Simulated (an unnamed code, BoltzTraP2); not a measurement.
# Strain and the band edges of Rb3SBr (invented, antiperovskite type)

What does a small strain do to the gap and valleys of Rb3SBr (invented, antiperovskite type)? The cell was relaxed beforehand at this level; its volume lies 26.0 % under that of the starting entry.

Method: DFT LDA, scalar-relativistic, plane waves, PAW, in the unnamed code.

### Step 1. The structure

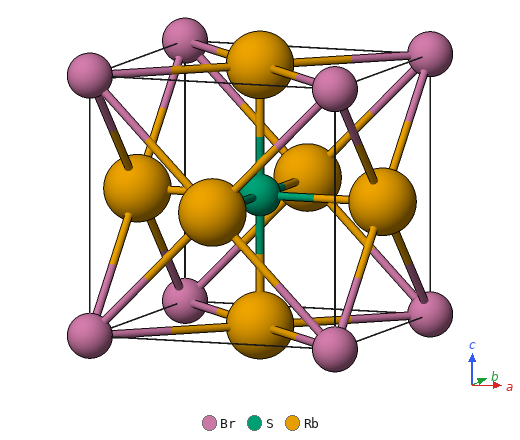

Start, viewed slightly off an axis; bromine pink, sulfur teal, rubidium orange. Some periodic images of atoms are drawn too.

### Step 2. Tighter thresholds

The runs that follow take small differences, which need a base closer to rest than an ordinary relaxation gives.

File input.yaml:

```yaml
crystal:
  lattice:
    - [6.0804357932, 0.0, 0.0]
    - [0.0, 6.0804357932, 0.0]
    - [0.0, 0.0, 6.0804357932]
  atoms:
    - { symbol: Br, position: [0.0, 0.0, 0.0] }
    - { symbol: S, position: [0.5, 0.5, 0.5] }
    - { symbol: Rb, position: [0.5, 0.5, 0.0] }
    - { symbol: Rb, position: [0.5, 0.0, 0.5] }
    - { symbol: Rb, position: [0.0, 0.5, 0.5] }
kpoints:
  mp_grid: { grid: [6, 6, 6] }
hamiltonian:
  xc: lda
scf:
  occupations: { method: fixed }
output:
  forces: true
  stress: true
  eigenvalues: true
relax:
  adjacent_minimum: "off"
  f_tol: 0.001
  max_steps: 60
  cell: { stress_tol: 0.01 }
```

On the command line:

```console
dft run input.yaml --threads 4 --pin off --max-ram 9216MiB --backend cpu --events-out ev --progress --plain --runs-dir out
```

Numbers of over 12 decimals in the logs are rounded to 6 here.

Log:

```text
Engine: dft, aarch64-unknown-linux-gnu
Pseudopotentials: kind: paw
Pseudopotential: Br, paw, valence charge 7, recommended cutoff 420 eV (normal), Br.paw
Pseudopotential: S, paw, valence charge 6, recommended cutoff 420 eV (normal), S.paw
Pseudopotential: Rb, paw, valence charge 9, recommended cutoff 420 eV (normal), Rb.paw
Functional definition: SPW92
  exchange = slater_x
  correlation = pw_c
[...]
cell:  # Å, volume = 224.7108 Å³
    - [6.079595, 0, 0]
    - [0, 6.079595, 0.0]
    - [0, 0.0, 6.079595]
  atoms:
    - { symbol: Br, position: [0, 0, 0] }
    - { symbol: S, position: [0.500000, 0.500000, 0.500000] }
    - { symbol: Rb, position: [0.500000, 0.500000, 0] }
    - { symbol: Rb, position: [0.500000, 0, 0.500000] }
    - { symbol: Rb, position: [0, 0.500000, 0.500000] }
[key lines of the parts left out:]
SCF converged after 6 iterations
Free energy (F): -13081.343999 eV
Fermi energy:    2.479083 eV
P = ⅓ Tr σ = -0.0093 GPa (-0.093 kbar)
```

The job ended after 5.8 s (4 threads of Arm Neoverse V2, shared host; peak memory 0.51 GiB).

Little changed from the start: no atom moved by 0.005 Å and no cell edge by 0.1 %.

This step gave:

- free energy: -13081.3440 eV
- pressure: -0.009346 GPa
- energy per atom: -2616.2688 eV
- volume per atom: 44.94 Å³
- VBM k: 0, 0, 0
- CBM k: 0, 0, 0
- gap on the ground-state mesh: 0.9858 eV
- direct gap on the ground-state mesh: 0.9858 eV

### Step 3. Curvature at the band edges

The curvature is taken from levels at small steps around each extremum, in 13 directions and at two step lengths.

File input.yaml:

```yaml
crystal:
  lattice:
    - [6.0795951417, 0.0, 0.0]
    - [0.0, 6.0795951417, 0.0]
    - [0.0, 0.0, 6.0795951417]
  atoms:
    - { symbol: Br, position: [0.0, 0.0, 0.0] }
    - { symbol: S, position: [0.5, 0.5, 0.5] }
    - { symbol: Rb, position: [0.5, 0.5, 0.0] }
    - { symbol: Rb, position: [0.5, 0.0, 0.5] }
    - { symbol: Rb, position: [0.0, 0.5, 0.5] }
kpoints:
  mp_grid: { grid: [6, 6, 6] }
hamiltonian:
  xc: lda
scf:
  occupations: { method: gaussian, width: 0.01 }
  n_extra_bands: 11
output:
  eigenvalues: true
  eigenstates:
    kpoints:
      - [0.0, 0.0, 0.0]
      - [0.007740781, 0.0, 0.0]
      - [0.0, 0.007740781, 0.0]
      - [0.0, 0.0, 0.007740781]
      - [0.005473559, 0.005473559, 0.0]
      - [0.005473559, -0.005473559, 0.0]
      - [0.005473559, 0.0, 0.005473559]
      - [0.005473559, 0.0, -0.005473559]
      [... 98 more points cut here ...]
checkpoint:
  read: start.run
  write: ck
  compress: false
  write_wavefunctions: false
  write_every: 100000
```

Log:

```text
[...]
Crystal: 5 atoms, lattice volume = 224.711 Å³
Basis set: ecut = 420 eV, 4385 PW (Γ)
Bands: 31, of which v1, the nominal top of the filled ones, is band 20 counted from 1 (19 counted from 0)
Symmetry: 48 space group operations
[...]
k-points: 20 of 216
[...]
--- Band table (eV; the first three rows and the last of 20) ---
  k-point 0: bands = [... 16 lower, 0.2356, 2.4791, 2.4791, 2.4791, 3.4649, 5.4590, 5.4590, 6.2514, ... 7 higher]
  k-point 1: bands = [... 16 lower, 0.2289, 2.1662, 2.4478, 2.4478, 3.7425, 5.5684, 5.6186, 6.3274, ... 7 higher]
  k-point 2: bands = [... 16 lower, 0.2158, 1.6587, 2.3889, 2.3889, 4.3460, 5.6280, 6.0390, 6.5217, ... 7 higher]
  k-point 19: bands = [... 16 lower, 0.1594, 1.2428, 1.2428, 1.2428, 5.9893, 6.3075, 6.3075, 6.3075, ... 7 higher]
[key lines of the parts left out:]
SCF converged after 3 iterations
Free energy (F): -13081.343999 eV
Fermi energy:    2.972058 eV
```

Elapsed: 10 s, on 4 threads; peak memory 0.64 GiB; 41 s of CPU time.

Numbers from this step:

```
gap                             : 0.9858 eV
least direct gap at the extrema : 0.9858 eV
```

Principal masses from central differences at 0.008 and 0.03 1/Å; none where several bands meet, where no mass tensor could be fitted or where the gap at the point is too small for a parabola. Band extrema:

```
      band  point  k1  k2  k3  valleys in the zone  degeneracy  E - E_VBM (eV)  direct gap there (eV)  m1 (m_e)  m2 (m_e)  m3 (m_e)  DOS mass of one valley (m_e)  conductivity mass (m_e)  non-parabolicity (1/eV)
conduction      Γ   0   0   0                    1           1          0.9858                 0.9858     0.343     0.343     0.343                         0.343                    0.343                        -
   valence      Γ   0   0   0                    1           3               0                 0.9858         -         -         -                             -                        -                        -
```

The refined gap is 0.986 eV, within a few meV of the value on the ground-state mesh. The valence top is threefold here, which spin–orbit coupling would split.

### Step 4. Strained cell: uniform, +0.5 %

Uniform scaling of the cell gives the volume potentials and the stiffness against it.

The cell differs from the one that the last finished run ended in (a 6.080 → 6.110 Å, b 6.080 → 6.110 Å, c 6.080 → 6.110 Å).

File input.yaml:

```yaml
crystal:
  lattice:
    - [6.1099931174, 0.0, 0.0]
    - [0.0, 6.1099931174, 0.0]
    - [0.0, 0.0, 6.1099931174]
  atoms:
    - { symbol: Br, position: [0.0, 0.0, 0.0] }
    - { symbol: S, position: [0.5, 0.5, 0.5] }
    - { symbol: Rb, position: [0.5, 0.5, 0.0] }
    - { symbol: Rb, position: [0.5, 0.0, 0.5] }
    - { symbol: Rb, position: [0.0, 0.5, 0.5] }
kpoints:
  mp_grid: { grid: [4, 4, 4] }
hamiltonian:
  xc: lda
scf:
  occupations: { method: gaussian, width: 0.01 }
  n_extra_bands: 9
output:
  forces: true
  stress: true
  eigenvalues: true
  eigenstates: { kpoints: [[0.0, 0.0, 0.0], [0.0, 0.0, 0.0]] }
  write_potential: true
  volumetric_format: npy
```

Log:

```text
[...]
Crystal: 5 atoms, lattice volume = 228.098 Å³
Basis set: ecut = 420 eV, 4457 PW (Γ)
Bands: 29, of which v1, the nominal top of the filled ones, is band 20 counted from 1 (19 counted from 0)
Symmetry: 48 space group operations
[...]
k-points: 10 of 64
[...]
k-point 0: bands = [... 16 lower, 0.1676, 2.3693, 2.3693, 2.3693, 3.3670, 5.3720, 5.3720, 6.1688, ... 5 higher]
  k-point 1: bands = [... 16 lower, 0.1553, 1.8069, 2.3102, 2.3102, 3.9152, 5.5408, 5.7151, 6.3310, ... 5 higher]
  k-point 2: bands = [... 16 lower, 0.1430, 1.3527, 2.2555, 2.2555, 4.7794, 5.2161, 6.2675, 6.5728, ... 5 higher]
  k-point 9: bands = [... 16 lower, 0.0930, 1.1716, 1.1716, 1.1716, 5.8909, 6.1982, 6.1982, 6.1982, ... 5 higher]
[key lines of the parts left out:]
SCF converged after 7 iterations
Free energy (F): -13081.339935 eV
Fermi energy:    2.868190 eV
P = ⅓ Tr σ = -0.2022 GPa (-2.022 kbar)
```

The job ended after 1.6 s (4 threads; peak memory 0.48 GiB).

From the run's Fermi level; bands 1 to 20 are filled. Levels at the listed points:

```
k1  k2  k3  band 18 (eV)  band 19 (eV)  band 20 (eV)  band 21 (eV)  band 22 (eV)  band 23 (eV)
 0   0   0       -0.4989       -0.4989       -0.4989        0.4988         2.504         2.504
 0   0   0       -0.4989       -0.4989       -0.4989        0.4988         2.504         2.504
```

The pressure is -0.20 GPa.

The run ends at a pressure of -0.20 GPa.

### Step 5. Strained cell: uniform, -0.5 %

The same strain reversed: the difference of the two runs gives the linear term.

The cell differs from the one that the last finished run ended in (a 6.110 → 6.049 Å, b 6.110 → 6.049 Å, c 6.110 → 6.049 Å).

input.yaml: that of step 4 with these lines changed.

```diff
@@ -2,5 +2,5 @@
   lattice:
-    - [6.1099931174, 0.0, 0.0]
-    - [0.0, 6.1099931174, 0.0]
-    - [0.0, 0.0, 6.1099931174]
+    - [6.049197166, 0.0, 0.0]
+    - [0.0, 6.049197166, 0.0]
+    - [0.0, 0.0, 6.049197166]
   atoms:
```

Log:

```text
[...]
Crystal: 5 atoms, lattice volume = 221.357 Å³
Basis set: ecut = 420 eV, 4385 PW (Γ)
Bands: 29, of which v1, the nominal top of the filled ones, is band 20 counted from 1 (19 counted from 0)
Symmetry: 48 space group operations
[...]
k-points: 10 of 64
[...]
k-point 0: bands = [... 16 lower, 0.3033, 2.5991, 2.5991, 2.5991, 3.5654, 5.5476, 5.5476, 6.3367, ... 5 higher]
  k-point 1: bands = [... 16 lower, 0.2891, 2.0031, 2.5354, 2.5354, 4.1277, 5.7408, 5.8993, 6.5028, ... 5 higher]
  k-point 2: bands = [... 16 lower, 0.2751, 1.5209, 2.4767, 2.4767, 4.9932, 5.4709, 6.4609, 6.7507, ... 5 higher]
  k-point 9: bands = [... 16 lower, 0.2258, 1.3221, 1.3221, 1.3221, 6.0893, 6.4195, 6.4195, 6.4195, ... 5 higher]
[key lines of the parts left out:]
SCF converged after 7 iterations
Free energy (F): -13081.340057 eV
Fermi energy:    3.082320 eV
P = ⅓ Tr σ = 0.2077 GPa (2.077 kbar)
```

Run time: 1.6 s. Hardware: 4 threads; peak memory 0.48 GiB.

From the run's Fermi level; bands 1 to 20 are filled. Levels at the listed points:

```
k1  k2  k3  band 18 (eV)  band 19 (eV)  band 20 (eV)  band 21 (eV)  band 22 (eV)  band 23 (eV)
 0   0   0       -0.4832       -0.4832       -0.4832        0.4831         2.465         2.465
 0   0   0       -0.4832       -0.4832       -0.4832        0.4831         2.465         2.465
```

The pressure is 0.21 GPa.

The run ends at a pressure of 0.21 GPa.

### Step 6. Strained cell: along z, +0.5 %

A stretch along z lowers the symmetry: it can split degenerate edges and shift valleys on the z axis against those on x and y.

The cell differs from the one that the last finished run ended in (a 6.049 → 6.080 Å, b 6.049 → 6.080 Å, c 6.049 → 6.110 Å).

input.yaml: that of step 5 with these lines changed.

```diff
@@ -2,5 +2,5 @@
   lattice:
-    - [6.049197166, 0.0, 0.0]
-    - [0.0, 6.049197166, 0.0]
-    - [0.0, 0.0, 6.049197166]
+    - [6.0795951417, 0.0, 0.0]
+    - [0.0, 6.0795951417, 0.0]
+    - [0.0, 0.0, 6.1099931174]
   atoms:
```

Log:

```text
[...]
Crystal: 5 atoms, lattice volume = 225.834 Å³
Basis set: ecut = 420 eV, 4393 PW (Γ)
Bands: 29, of which v1, the nominal top of the filled ones, is band 20 counted from 1 (19 counted from 0)
Symmetry: 16 space group operations
[...]
k-points: 18 of 64
[...]
k-point 0: bands = [... 16 lower, 0.2131, 2.4272, 2.4534, 2.4534, 3.4321, 5.4222, 5.4377, 6.2207, ... 5 higher]
  k-point 1: bands = [... 16 lower, 0.2003, 1.8648, 2.3943, 2.3943, 3.9834, 5.5955, 5.7801, 6.3922, ... 5 higher]
  k-point 2: bands = [... 16 lower, 0.1876, 1.4108, 2.3397, 2.3397, 4.8481, 5.2860, 6.3285, 6.6309, ... 5 higher]
  k-point 17: bands = [... 16 lower, 0.1375, 1.2208, 1.2208, 1.2212, 5.9562, 6.2645, 6.2645, 6.2846, ... 5 higher]
[key lines of the parts left out:]
SCF converged after 7 iterations
Free energy (F): -13081.341462 eV
Fermi energy:    2.942782 eV
P = ⅓ Tr σ = -0.0712 GPa (-0.712 kbar)
```

Run time: 2.4 s. Hardware: 4 threads; peak memory 0.51 GiB; 8.9 s of CPU time.

From the run's Fermi level; bands 1 to 20 are filled. Levels at the listed points:

```
k1  k2  k3  band 18 (eV)  band 19 (eV)  band 20 (eV)  band 21 (eV)  band 22 (eV)  band 23 (eV)
 0   0   0       -0.5156       -0.4894       -0.4894        0.4893         2.479         2.495
 0   0   0       -0.5156       -0.4894       -0.4894        0.4893         2.479         2.495
```

At this level the gap is 0.98 eV on the k-mesh of the self-consistent run, which can miss the band edges.

### Step 7. Strained cell: along z, -0.5 %

The opposite sign, so that central differences cancel the even orders.

The cell differs from the one that the last finished run ended in (c 6.110 → 6.049 Å).

input.yaml: that of step 6 with these lines changed.

```diff
@@ -4,3 +4,3 @@
     - [0.0, 6.0795951417, 0.0]
-    - [0.0, 0.0, 6.1099931174]
+    - [0.0, 0.0, 6.049197166]
   atoms:
```

Log:

```text
[...]
Crystal: 5 atoms, lattice volume = 223.587 Å³
Basis set: ecut = 420 eV, 4385 PW (Γ)
Bands: 29, of which v1, the nominal top of the filled ones, is band 20 counted from 1 (19 counted from 0)
Symmetry: 16 space group operations
[...]
k-points: 18 of 64
[...]
k-point 0: bands = [... 16 lower, 0.2593, 2.5121, 2.5121, 2.5395, 3.4983, 5.4807, 5.4963, 6.2729, ... 5 higher]
  k-point 1: bands = [... 16 lower, 0.2427, 1.9435, 2.4484, 2.4484, 4.0575, 5.6850, 5.8331, 6.4403, ... 5 higher]
  k-point 2: bands = [... 16 lower, 0.2291, 1.4611, 2.3896, 2.3896, 4.9224, 5.3991, 6.3985, 6.6914, ... 5 higher]
  k-point 17: bands = [... 16 lower, 0.1813, 1.2710, 1.2712, 1.2712, 6.0223, 6.3313, 6.3518, 6.3518, ... 5 higher]
[key lines of the parts left out:]
SCF converged after 7 iterations
Free energy (F): -13081.341505 eV
Fermi energy:    3.018881 eV
P = ⅓ Tr σ = 0.0654 GPa (0.654 kbar)
```

It took 2.4 s on 4 threads; peak memory 0.51 GiB.

From the run's Fermi level; bands 1 to 20 are filled. Levels at the listed points:

```
k1  k2  k3  band 18 (eV)  band 19 (eV)  band 20 (eV)  band 21 (eV)  band 22 (eV)  band 23 (eV)
 0   0   0       -0.5067       -0.5067       -0.4794        0.4794         2.462         2.477
 0   0   0       -0.5067       -0.5067       -0.4794        0.4794         2.462         2.477
```

The run ends at a pressure of 0.07 GPa.

### Step 8. Strained cell: shear along [111], +0.5 %

A shear along [111] gives the trigonal potential and C44.

The cell differs from the one that the last finished run ended in (c 6.049 → 6.080 Å, α 90.0 → 89.4°, β 90.0 → 89.4°, γ 90.0 → 89.4°).

input.yaml: that of step 7 with these lines changed.

```diff
@@ -2,5 +2,5 @@
   lattice:
-    - [6.0795951417, 0.0, 0.0]
-    - [0.0, 6.0795951417, 0.0]
-    - [0.0, 0.0, 6.049197166]
+    - [6.0795951417, 0.0303979757, 0.0303979757]
+    - [0.0303979757, 6.0795951417, 0.0303979757]
+    - [0.0303979757, 0.0303979757, 6.0795951417]
   atoms:
```

Log:

```text
[...]
Crystal: 5 atoms, lattice volume = 224.694 Å³
Basis set: ecut = 420 eV, 4409 PW (Γ)
Bands: 29, of which v1, the nominal top of the filled ones, is band 20 counted from 1 (19 counted from 0)
Symmetry: 12 space group operations
[...]
k-points: 13 of 64
[...]
k-point 0: bands = [... 16 lower, 0.2352, 2.4820, 2.4820, 2.4857, 3.4654, 5.4596, 5.4596, 6.2345, ... 5 higher]
  k-point 1: bands = [... 16 lower, 0.2222, 1.9043, 2.4201, 2.4236, 4.0207, 5.6404, 5.8069, 6.4155, ... 5 higher]
  k-point 2: bands = [... 16 lower, 0.2093, 1.4365, 2.3630, 2.3673, 4.8857, 5.3421, 6.3639, 6.6608, ... 5 higher]
  k-point 12: bands = [... 16 lower, 0.1605, 1.2320, 1.2540, 1.2540, 5.9883, 6.2480, 6.3398, 6.3398, ... 5 higher]
[key lines of the parts left out:]
SCF converged after 7 iterations
Free energy (F): -13081.341704 eV
Fermi energy:    2.975551 eV
P = ⅓ Tr σ = -0.0052 GPa (-0.052 kbar)
```

The job ended after 1.9 s (4 threads; peak memory 0.49 GiB).

From the run's Fermi level; bands 1 to 20 are filled. Levels at the listed points:

```
k1  k2  k3  band 18 (eV)  band 19 (eV)  band 20 (eV)  band 21 (eV)  band 22 (eV)  band 23 (eV)
 0   0   0       -0.4936       -0.4936       -0.4898        0.4898         2.484         2.484
 0   0   0       -0.4936       -0.4936       -0.4898        0.4898         2.484         2.484
```

The run ends at a pressure of -0.01 GPa.

[end of part 1 of 2]

[Launcher and loader lines and one remark on files are left out of these logs.]

[Logs are printed without paths, hosts, clocks, repeated set-up lines and the standing remarks that a program may print on its own settings, such as how far it seeks lower states.]

[Hosts, paths, dates, database ids (printed as entryN), source tags and the programs' standing remarks are cut or masked in the printed files.]
